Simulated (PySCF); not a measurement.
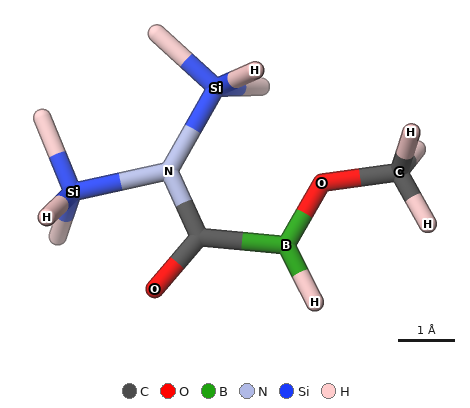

Fig. 1: The input geometry (stick view, seen on its broad side).

# Geometry relaxation of C2H10BNO2Si2

- system: C2H10BNO2Si2
- method: PBE0-D3(BJ)/ma-def2-SVP geometry optimisation, gas phase (PySCF 2.14.0)

**Input file**
```
{"job": {"xc": "PBE0", "basis": "ma-def2-SVP", "d3": "d3bj", "grid": 1, "kind": "geom"}, "charge": 0, "multiplicity": 1}
C      2.944986     0.311372     0.522589
O      1.650009     0.093429     0.021321
B      1.322039    -0.545664    -1.084601
N     -1.091046    -0.061838    -0.467864
Si    -2.680278    -0.363401    -1.237348
Si    -0.663380     0.718836     1.027422
H      3.014164    -0.135071     1.516350
H      3.109466     1.387201     0.608089
H      3.703199    -0.125727    -0.130683
H      2.102110    -1.031771    -1.819360
H     -2.787595     0.414087    -2.461570
H     -2.955824    -1.791098    -1.261954
H     -3.571567     0.246871    -0.237363
H     -0.006071    -0.224776     1.932909
H      0.057831     1.965303     0.767858
H     -1.962515     1.061349     1.610575
C     -0.241607    -0.598535    -1.348656
O     -0.771622    -1.109655    -2.348437
```

The first line tells a small driver script what to run in PySCF; the rest is the geometry in Å.

Hardware: 1 CPU thread, shared host.

Launch command:
```bash
OMP_NUM_THREADS=1 python <driver script> task.json out
```

**The program's output**
```
step   0  E = -890.33350537  max force = 0.016505
step   1  E = -890.34343329  max force = 0.007777
step   2  E = -890.34448028  max force = 0.002451
step   3  E = -890.34460129  max force = 0.000318
step   4  E = -890.34460908  max force = 0.000222
optimisation converged
```

**Trajectory as extended XYZ (Å, eV, eV/Å), 5 frames, from step=0 to step=4**
```
18
Properties=species:S:1:pos:R:3:forces:R:3 step=0 energy=-24227.20870
C     2.9450    0.3114    0.5226   -0.0663  -0.0019  -0.0227
O     1.6500    0.0934    0.0213    0.2822   0.3473   0.5676
B     1.3220   -0.5457   -1.0846   -0.4561  -0.2835  -0.5541
N    -1.0911   -0.0618   -0.4679   -0.1903   0.1727   0.3144
Si   -2.6803   -0.3634   -1.2373   -0.0161   0.2313   0.4444
Si   -0.6634    0.7188    1.0274   -0.3694   0.2460   0.4341
H     3.0142   -0.1351    1.5164    0.0230  -0.1114   0.2450
H     3.1095    1.3872    0.6081    0.0468   0.2605   0.0198
H     3.7032   -0.1257   -0.1307    0.1815  -0.1255  -0.1904
H     2.1021   -1.0318   -1.8194    0.5838  -0.2890  -0.4210
H    -2.7876    0.4141   -2.4616   -0.2556   0.2323  -0.6055
H    -2.9558   -1.7911   -1.2619   -0.3126  -0.6017  -0.1530
H    -3.5716    0.2469   -0.2374   -0.4801   0.2019   0.2981
H    -0.0061   -0.2248    1.9329    0.3003  -0.1821   0.4301
H     0.0578    1.9653    0.7679    0.3236   0.4545   0.1083
H    -1.9625    1.0614    1.6106   -0.4776   0.1787   0.2892
C    -0.2416   -0.5985   -1.3487    0.2270  -0.4833  -0.8487
O    -0.7716   -1.1097   -2.3484    0.6561  -0.2468  -0.3556
18
Properties=species:S:1:pos:R:3:forces:R:3 step=1 energy=-24227.47885
C     3.0373    0.2936    0.4921   -0.0158  -0.0182  -0.0300
O     1.7259    0.0925    0.0198   -0.0454   0.0534   0.0697
B     1.3719   -0.5532   -1.0950   -0.0900   0.0297   0.0341
N    -1.0989   -0.0710   -0.4816   -0.0009  -0.1002  -0.1752
Si   -2.7327   -0.3490   -1.2125    0.1092   0.2030   0.3999
Si   -0.7607    0.7404    1.0596   -0.1849  -0.0139  -0.0244
H     3.1237   -0.1566    1.4898    0.0184  -0.0192   0.0445
H     3.2194    1.3732    0.5738    0.0225   0.0482   0.0045
H     3.7790   -0.1567   -0.1824    0.0370  -0.0308  -0.0474
H     2.1758   -1.0455   -1.8365    0.1180  -0.0797  -0.1174
H    -2.8833    0.4134   -2.4676   -0.0552  -0.0121  -0.2336
H    -3.0498   -1.7895   -1.2701   -0.0665  -0.1848  -0.1399
H    -3.6450    0.2653   -0.2079   -0.1141   0.0533   0.0783
H    -0.0939   -0.1730    2.0168    0.1484  -0.0317   0.1165
H    -0.0313    2.0138    0.8558    0.1506   0.1101   0.0451
H    -2.0989    1.0680    1.6106   -0.1345   0.0339   0.0426
C    -0.2034   -0.6137   -1.3689   -0.1075  -0.0216  -0.0473
O    -0.6634   -1.1407   -2.3862    0.2109  -0.0194  -0.0199
18
Properties=species:S:1:pos:R:3:forces:R:3 step=2 energy=-24227.50734
C     3.0692    0.2872    0.4686    0.0041   0.0016   0.0017
O     1.7403    0.1063    0.0316    0.0200   0.0204   0.0262
B     1.3751   -0.5424   -1.0789   -0.0174  -0.0133  -0.0247
N    -1.1135   -0.0776   -0.4880   -0.0046  -0.0013  -0.0001
Si   -2.7653   -0.3283   -1.1656   -0.0242  -0.0688  -0.1261
Si   -0.7885    0.7404    1.0617    0.0439   0.0149   0.0315
H     3.1785   -0.1647    1.4648    0.0018  -0.0027   0.0037
H     3.2733    1.3646    0.5449    0.0020   0.0031  -0.0014
H     3.7848   -0.1761   -0.2277   -0.0066  -0.0053  -0.0086
H     2.1795   -1.0426   -1.8267    0.0034  -0.0065  -0.0063
H    -2.9326    0.3653   -2.4697    0.0011   0.0870   0.0147
H    -3.0876   -1.7725   -1.3084   -0.0085  -0.0356   0.0810
H    -3.6732    0.2867   -0.1561   -0.0326   0.0094   0.0160
H    -0.0894   -0.1455    2.0344   -0.0189  -0.0287   0.0013
H    -0.0317    2.0122    0.8897   -0.0176   0.0158  -0.0245
H    -2.1408    1.0613    1.5973   -0.0061   0.0076   0.0162
C    -0.1986   -0.6141   -1.3694    0.0600   0.0363   0.0740
O    -0.6112   -1.1475   -2.3966    0.0002  -0.0338  -0.0747
18
Properties=species:S:1:pos:R:3:forces:R:3 step=3 energy=-24227.51064
C     3.0810    0.2837    0.4585    0.0054   0.0010   0.0009
O     1.7470    0.1112    0.0332    0.0090  -0.0052  -0.0130
B     1.3739   -0.5395   -1.0749    0.0157   0.0057   0.0084
N    -1.1187   -0.0772   -0.4840   -0.0019   0.0008  -0.0052
Si   -2.7690   -0.3333   -1.1705   -0.0163  -0.0030  -0.0015
Si   -0.7960    0.7418    1.0673    0.0117  -0.0023   0.0029
H     3.1968   -0.1687    1.4540    0.0003   0.0019  -0.0042
H     3.2933    1.3600    0.5320    0.0002  -0.0051  -0.0012
H     3.7866   -0.1852   -0.2449   -0.0077   0.0015   0.0023
H     2.1750   -1.0446   -1.8247   -0.0151   0.0042   0.0096
H    -2.9318    0.3893   -2.4613   -0.0054  -0.0129   0.0099
H    -3.0847   -1.7831   -1.2862   -0.0038   0.0154  -0.0065
H    -3.6876    0.2775   -0.1626    0.0153  -0.0068  -0.0066
H    -0.0986   -0.1513    2.0361   -0.0104   0.0044  -0.0077
H    -0.0442    2.0165    0.8868   -0.0104  -0.0089  -0.0023
H    -2.1481    1.0625    1.6068    0.0103  -0.0014   0.0009
C    -0.1996   -0.6088   -1.3636   -0.0063   0.0023   0.0048
O    -0.6088   -1.1402   -2.3953    0.0092   0.0084   0.0086
18
Properties=species:S:1:pos:R:3:forces:R:3 step=4 energy=-24227.51085
C     3.0870    0.2854    0.4528   -0.0001  -0.0005  -0.0012
O     1.7508    0.1160    0.0329    0.0036  -0.0017  -0.0072
B     1.3734   -0.5364   -1.0725    0.0038   0.0048   0.0078
N    -1.1217   -0.0772   -0.4818   -0.0030  -0.0065  -0.0114
Si   -2.7720   -0.3355   -1.1684    0.0006   0.0015   0.0050
Si   -0.7978    0.7402    1.0700   -0.0077  -0.0040  -0.0048
H     3.2054   -0.1659    1.4484    0.0007   0.0008  -0.0005
H     3.3028    1.3611    0.5237    0.0006  -0.0008  -0.0006
H     3.7878   -0.1867   -0.2529   -0.0013  -0.0002   0.0004
H     2.1711   -1.0450   -1.8225   -0.0037  -0.0006   0.0015
H    -2.9398    0.3870   -2.4581   -0.0008  -0.0018   0.0036
H    -3.0878   -1.7844   -1.2885    0.0013   0.0034  -0.0010
H    -3.6878    0.2722   -0.1571    0.0021  -0.0025  -0.0012
H    -0.0996   -0.1550    2.0354    0.0022   0.0036  -0.0014
H    -0.0499    2.0160    0.8869    0.0014  -0.0028   0.0031
H    -2.1482    1.0592    1.6140    0.0029  -0.0020  -0.0009
C    -0.2005   -0.6055   -1.3611   -0.0040   0.0048   0.0056
O    -0.6070   -1.1352   -2.3946    0.0013   0.0043   0.0032
```

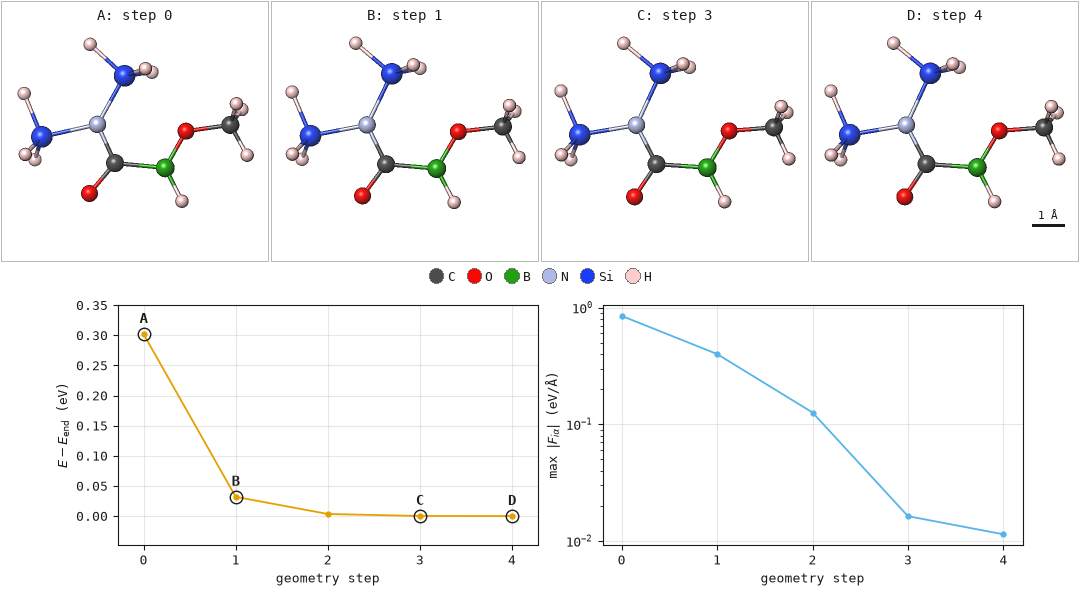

Fig. 2: Frames of the relaxation (ball-and-stick view, seen at a tilt) above the curves, on which the letters mark them (steps are counted from 0).

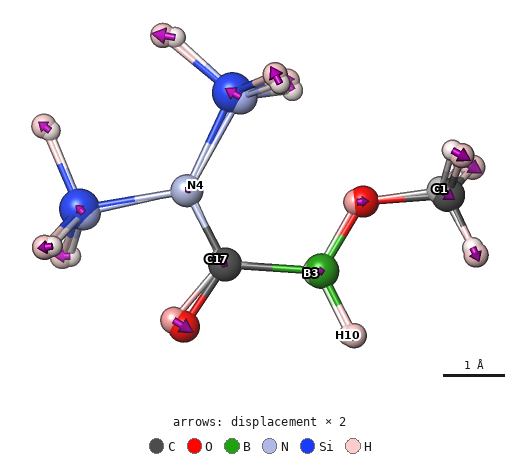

Fig. 3: Start (faint) and end (solid) with the displacements as pink arrows, magnified 2 times (ball-and-stick view, seen at a tilt). The two geometries are laid on each other by the best rigid fit. H16 moves most after the best rigid fit: 0.21 Å. By element the largest moves are H 0.21 Å, O 0.20 Å, Si 0.15 Å, C 0.14 Å, B 0.07 Å, N 0.04 Å. Among the contacts that change: N4–Si6 1.740 → 1.784 Å, N4–C17 1.336 → 1.379 Å, Si5–H11 1.454 → 1.488 Å, B3–H10 1.177 → 1.207 Å. Among the angles that change: H11–Si5–H12 119.8° → 112.3°, Si5–N4–Si6 131.5° → 124.2°, Si5–N4–C17 102.3° → 108.3°. The energy falls by 0.302 eV in 4 geometry steps. Largest force component: 0.85 eV/Å at the start, 0.011 eV/Å at the end. (Atoms are counted from 1 in the order of the input.)

**Summary**

| quantity | value |
| --- | --- |
| outcome | converged |
| total energy | −890.344609 hartree |
| dipole moment | 4.49 D |
| point group | C1 |
| wall time | 46 s |
| peak memory | 0.89 GiB |

Hardware used: one thread of AMD EPYC 9R45. The machine was shared with other jobs.
